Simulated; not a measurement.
**CH6NPSi (charge +1): geometry relaxation (part 1 of 2)**

The run: geometry relaxation of CH6NPSi, charge +1, multiplicity 2. Method and program: HF/3-21G, UHF.

The geometry was optimised with HF/3-21G. Figures and captions count atoms from 1; the log counts them from 0 in places.

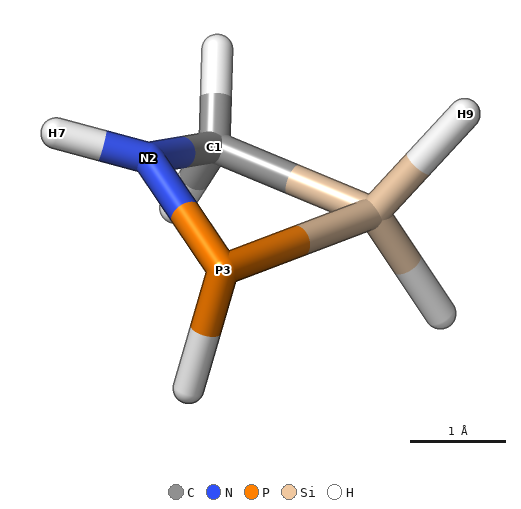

The input geometry (stick view, seen at a tilt; atoms are numbered from 1 in the order of the input).

Input:
```yaml
crystal:
  periodic: [false, false, false]
  atoms:
    - {symbol: C, position_ang: [-0.543486, 0.776848, -0.297504]}
    - {symbol: "N", position_ang: [0.277749, 0.837324, 0.934709]}
    - {symbol: P, position_ang: [1.006226, -0.734979, 1.315834]}
    - {symbol: Si, position_ang: [0.372261, -0.803305, -0.963735]}
    - {symbol: H, position_ang: [-0.444422, 1.668521, -0.903313]}
    - {symbol: H, position_ang: [-1.598123, 0.587543, -0.106620]}
    - {symbol: H, position_ang: [0.112908, 1.550435, 1.615780]}
    - {symbol: H, position_ang: [-0.138707, -1.476851, 1.779530]}
    - {symbol: H, position_ang: [1.483024, -0.519986, -1.903790]}
    - {symbol: H, position_ang: [-0.444229, -1.936751, -1.467890]}
basis:
  gaussian:
    orbitals: 3-21G.json
total_charge: 1
magnetization:
  spin_polarized: true
  initial_magnetization: 1
hamiltonian:
  xc: hf
relax: {}
```

Machine: 1 thread of AMD EPYC 7571, 64 GiB of memory available, shared host.

Launched with:
```bash
dft run input.yaml --threads 1 --pin off --max-ram 3480MiB --events-out events.jsonl --progress --plain --runs-dir runs
```

The program's output:
```
The last accepted step is kept in runs//last_step.txt (removed where the run ends without a failure and the disk answers)
Functional definition: HF
  name "HF"
  exchange = exact_x
  correlation = 0
715 factors; integrals over basis functions are off by at most 5.1e-4 eV
mean field evaluation 1: about -19625.1673 eV, gradient 2.6e1 eV
mean field evaluation 2: about -19625.1664 eV, gradient 2.6e1 eV
mean field evaluation 4: about -19628.5452 eV, gradient 2.2e0 eV
mean field evaluation 8: about -19628.6363 eV, gradient 3.7e-1 eV
mean field evaluation 16: about -19629.4406 eV, gradient 4.3e-2 eV
mean field evaluation 32: about -19628.9336 eV, gradient 3.2e0 eV
mean field -19629.44045095 eV, -721.3686312599 hartree, gradient 3.4e-5 eV, S^2 0.769957; 1 other end points of the search recorded, 0 dependent functions left out
the calculation of the forces begins
reference -19629.44045095 eV, -721.3686312599 hartree; 24, 23 occupied and 32, 33 virtual orbitals, 715 factors
relax step   1: F+E_penalty+E_count = -19629.44045095 eV  Δ(F+E_penalty+E_count) = +0.000e0 eV  max|allowed force component| = 2.815e0 eV/Å  Δτ_max = 0.0000 Å  (93 SCF iters, accepted)
these checks for a lower state are left out or cut short: starts, cluster_reference, orbital_swaps, neighbouring_geometries, increment
715 factors; integrals over basis functions are off by at most 5.1e-4 eV
mean field -19629.88029194 eV, -721.3847951179 hartree, gradient 1.7e-5 eV, S^2 0.768172; 0 other end points of the search recorded, 0 dependent functions left out
[... from here on the field's lines of each further geometry are left out, up to the last ...]
relax step   2: F+E_penalty+E_count = -19629.88029194 eV  Δ(F+E_penalty+E_count) = -4.398e-1 eV  max|allowed force component| = 1.679e0 eV/Å  Δτ_max = 0.1982 Å  (37 SCF iters, accepted)
relax step   3: F+E_penalty+E_count = -19629.93857429 eV  Δ(F+E_penalty+E_count) = -5.828e-2 eV  max|allowed force component| = 4.443e-1 eV/Å  Δτ_max = 0.0737 Å  (35 SCF iters, accepted)
relax step   4: F+E_penalty+E_count = -19629.84924462 eV  Δ(F+E_penalty+E_count) = +8.933e-2 eV  max|allowed force component| = 8.159e-1 eV/Å  Δτ_max = 0.2000 Å  (40 SCF iters, rejected (line search))
relax step   5: F+E_penalty+E_count = -19629.95502375 eV  Δ(F+E_penalty+E_count) = -1.645e-2 eV  max|allowed force component| = 9.203e-2 eV/Å  Δτ_max = 0.0892 Å  (41 SCF iters, accepted)
relax step   6: F+E_penalty+E_count = -19629.96329174 eV  Δ(F+E_penalty+E_count) = -8.268e-3 eV  max|allowed force component| = 1.078e-1 eV/Å  Δτ_max = 0.1000 Å  (41 SCF iters, accepted)
relax step   7: F+E_penalty+E_count = -19629.97373910 eV  Δ(F+E_penalty+E_count) = -1.045e-2 eV  max|allowed force component| = 2.292e-1 eV/Å  Δτ_max = 0.1448 Å  (41 SCF iters, accepted)
relax step   8: F+E_penalty+E_count = -19629.97638829 eV  Δ(F+E_penalty+E_count) = -2.649e-3 eV  max|allowed force component| = 4.418e-1 eV/Å  Δτ_max = 0.1492 Å  (41 SCF iters, accepted)
relax step   9: F+E_penalty+E_count = -19629.90882323 eV  Δ(F+E_penalty+E_count) = +6.757e-2 eV  max|allowed force component| = 7.163e-1 eV/Å  Δτ_max = 0.2000 Å  (39 SCF iters, rejected (line search))
relax step  10: F+E_penalty+E_count = -19629.99025936 eV  Δ(F+E_penalty+E_count) = -1.387e-2 eV  max|allowed force component| = 1.130e-1 eV/Å  Δτ_max = 0.1000 Å  (41 SCF iters, accepted)
relax step  11: F+E_penalty+E_count = -19629.96991169 eV  Δ(F+E_penalty+E_count) = +2.035e-2 eV  max|allowed force component| = 3.929e-1 eV/Å  Δτ_max = 0.1000 Å  (41 SCF iters, rejected (line search))
relax step  12: F+E_penalty+E_count = -19629.99318183 eV  Δ(F+E_penalty+E_count) = -2.922e-3 eV  max|allowed force component| = 5.609e-2 eV/Å  Δτ_max = 0.0500 Å  (33 SCF iters, accepted)
relax step  13: F+E_penalty+E_count = -19629.99475371 eV  Δ(F+E_penalty+E_count) = -1.572e-3 eV  max|allowed force component| = 2.781e-2 eV/Å  Δτ_max = 0.0500 Å  (34 SCF iters, accepted)
relax step  14: F+E_penalty+E_count = -19629.99516509 eV  Δ(F+E_penalty+E_count) = -4.114e-4 eV  max|allowed force component| = 4.594e-2 eV/Å  Δτ_max = 0.0724 Å  (34 SCF iters, accepted)
relax step  15: F+E_penalty+E_count = -19629.99569086 eV  Δ(F+E_penalty+E_count) = -5.258e-4 eV  max|allowed force component| = 3.957e-2 eV/Å  Δτ_max = 0.0185 Å  (33 SCF iters, accepted)
the calculation of the forces begins
reference -19629.99586908 eV, -721.3890424996 hartree; 24, 23 occupied and 32, 33 virtual orbitals, 715 factors
relax step  16: F+E_penalty+E_count = -19629.99586908 eV  Δ(F+E_penalty+E_count) = -1.782e-4 eV  max|allowed force component| = 9.269e-3 eV/Å  Δτ_max = 0.0172 Å  (33 SCF iters, accepted)
715 factors; integrals over basis functions are off by at most 5.5e-4 eV
mean field evaluation 160: about -19629.9884 eV, gradient 5.4e-1 eV
```

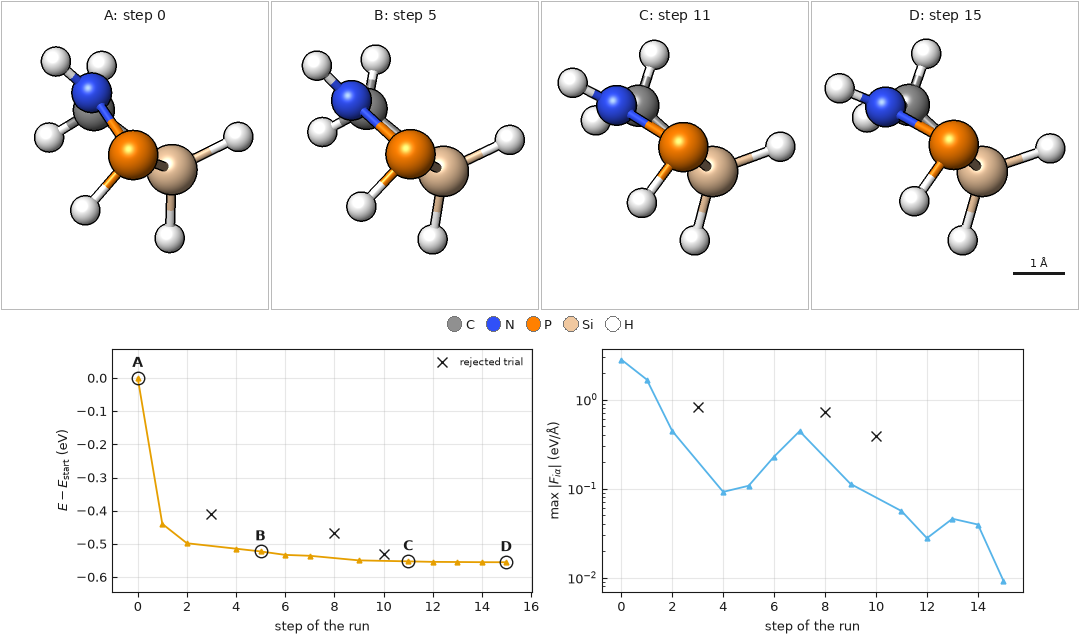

Frames of the relaxation (ball-and-stick view, seen at a tilt) above the curves, on which the letters mark them (the first geometry is step 0 here and step 1 in the log).

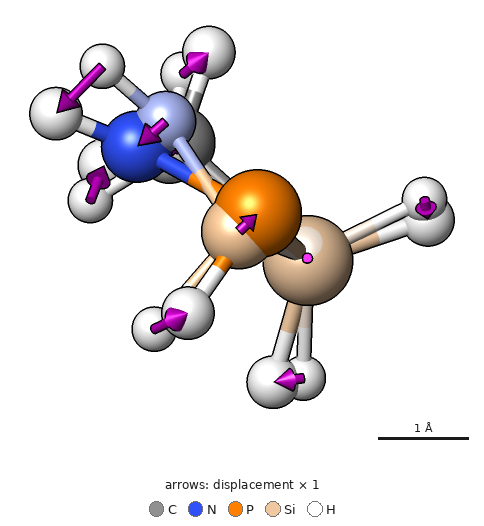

Start (faint) and end (solid) with the displacements as pink arrows, at true length (ball-and-stick view, seen at a tilt). The two geometries are laid on each other by the best rigid fit. H7 moves most after the best rigid fit: 0.75 Å. By element the largest moves are H 0.75 Å, N 0.43 Å, P 0.29 Å, C 0.16 Å, Si 0.08 Å. Among the contacts that change: N2–P3 1.774 → 1.860 Å, P3–Si4 2.367 → 2.410 Å, C1–N2 1.482 → 1.508 Å, P3–H8 1.441 → 1.417 Å. Among the angles that change: Si4–P3–H8 94.7° → 104.0°, H9–Si4–H10 110.0° → 116.6°, N2–P3–H8 101.5° → 95.0°. After 15 geometry steps the energy has fallen by 0.555 eV. Largest force component: 2.8 eV/Å at the start, 0.0093 eV/Å at the end. The line search rejected the trial steps at points 3, 8, 10 (counted from 0) and went back. (Atoms are counted from 1 in the order of the input.)

```
mean field -19629.99586908 eV, -721.3890424996 hartree, gradient 1.5e-5 eV, S^2 0.768336; 1 other end points of the search recorded, 0 dependent functions left out
the calculation of the forces begins
reference -19629.99586908 eV, -721.3890424996 hartree; 24, 23 occupied and 32, 33 virtual orbitals, 715 factors
Total energy: -19629.99586908 eV, -721.3890424996 hartree
Atom 0 at    -0.460325     0.858639    -0.409492 Å, force    -0.005854     0.009269     0.006942 eV/Å
Atom 1 at    -0.105865     0.682567     1.045129 Å, force     0.001202    -0.002002    -0.002555 eV/Å
Atom 2 at     1.227138    -0.605834     1.195071 Å, force    -0.002021    -0.000064     0.000736 eV/Å
Atom 3 at     0.325674    -0.828290    -1.028617 Å, force    -0.000486    -0.000269    -0.007652 eV/Å
Atom 4 at     0.045192     1.745650    -0.778519 Å, force    -0.000430    -0.006620     0.000236 eV/Å
Atom 5 at    -1.529338     0.987907    -0.513114 Å, force     0.006470    -0.001180    -0.000871 eV/Å
Atom 6 at    -0.544230     1.235191     1.777021 Å, force    -0.001418     0.001759    -0.000890 eV/Å
Atom 7 at     0.448988    -1.500266     1.971846 Å, force     0.000931    -0.000737     0.000501 eV/Å
Atom 8 at     1.336128    -0.717075    -2.086825 Å, force    -0.000864    -0.000155     0.000905 eV/Å
Atom 9 at    -0.660162    -1.909690    -1.169499 Å, force     0.002471     0.000000     0.002648 eV/Å
Dipole moment:    -0.528294     0.267176     0.031744 e Å
```

Trajectory as extended XYZ (Å, eV, eV/Å), 16 frames, from step=1 to step=16:
```
10
Properties=species:S:1:pos:R:3:forces:R:3 step=1 energy=-19629.44045
C    -0.5435    0.7768   -0.2975    0.4782   0.1117  -1.6192
N     0.2777    0.8373    0.9347   -2.8153   0.7493   0.8524
P     1.0062   -0.7350    1.3158    1.8389  -2.3307   0.1468
Si    0.3723   -0.8033   -0.9637    0.2059  -0.9380  -1.2970
H    -0.4444    1.6685   -0.9033   -0.0515   0.1470   0.2415
H    -1.5981    0.5875   -0.1066    0.1987   0.1343   0.5914
H     0.1129    1.5504    1.6158    0.3468   0.9925   0.3596
H    -0.1387   -1.4769    1.7795   -0.1020   0.7770   0.1371
H     1.4830   -0.5200   -1.9038   -0.0884   0.1377   0.2836
H    -0.4442   -1.9368   -1.4679   -0.0113   0.2193   0.3038
10
Properties=species:S:1:pos:R:3:forces:R:3 step=2 energy=-19629.88029
C    -0.5365    0.7625   -0.3435   -0.2847   0.0471   0.0787
N     0.1138    0.7572    1.0122    0.1236   1.6789   0.2709
P     1.0829   -0.7788    1.2713   -0.2210  -0.8666   0.4264
Si    0.3750   -0.8376   -1.0191    0.0049  -0.1006  -0.2847
H    -0.4054    1.7047   -0.8672    0.0788  -0.0929   0.2243
H    -1.5958    0.6157   -0.1415   -0.0177  -0.0591  -0.2576
H     0.1223    1.5894    1.6286   -0.1671  -0.6072  -0.4732
H    -0.0991   -1.3993    1.8271    0.5191  -0.0571  -0.0819
H     1.5025   -0.5086   -1.9073   -0.0406  -0.0194   0.0253
H    -0.4765   -1.9564   -1.4576    0.0047   0.0769   0.0718
10
Properties=species:S:1:pos:R:3:forces:R:3 step=3 energy=-19629.93857
C    -0.5332    0.7745   -0.3504   -0.0465  -0.0110   0.0034
N     0.1245    0.7851    1.0009   -0.0919   0.4443   0.3581
P     1.0797   -0.8011    1.2860   -0.0996  -0.2453   0.0699
Si    0.3744   -0.8321   -1.0211   -0.0271  -0.0510  -0.1457
H    -0.3939    1.7168   -0.8659    0.0456  -0.0505   0.0712
H    -1.5960    0.6202   -0.1749    0.0282  -0.0093  -0.0660
H     0.0867    1.5954    1.6267   -0.0393  -0.2132  -0.2472
H    -0.0629   -1.4531    1.8622    0.2397   0.1261  -0.1179
H     1.4952   -0.5119   -1.9190   -0.0025  -0.0441   0.0433
H    -0.4912   -1.9450   -1.4415   -0.0066   0.0540   0.0309
```

Cost: the run behind this (10 atoms in its input) took 64 s of wall time on one thread of AMD EPYC 7571. The machine was shared, and the program was a development build.
